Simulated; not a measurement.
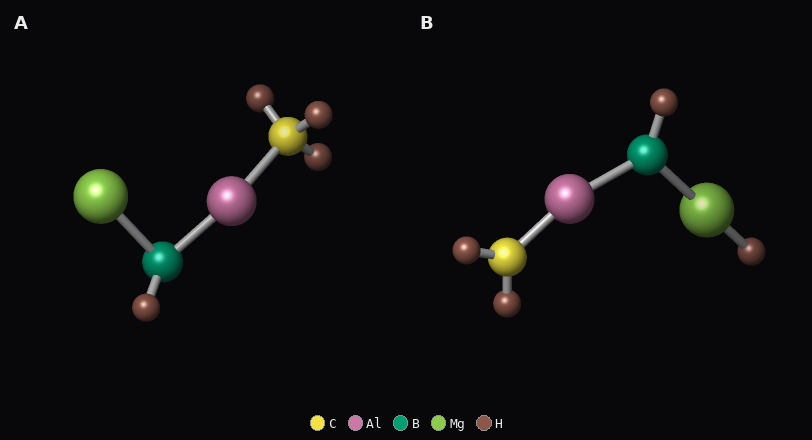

2 stationary structures of one formula. Geometries: PBE-D4/def2-SVP. Electronic energies: PBE-D4/def2-SVP, without zero-point energy. No frequency run is at hand to confirm each as a minimum. Each is one conformer, not always the lowest.

Which is lowest in energy, and by how much?

Answer. A is lowest (C1); B lies 1.471 eV above it (Cs).

Of two timed runs behind this (inputs of 8 atoms), the shorter took 35 s of wall time and the longer 36 s, on 2 threads of Arm Neoverse N1. The hosts were shared with other jobs. The program was a development build.
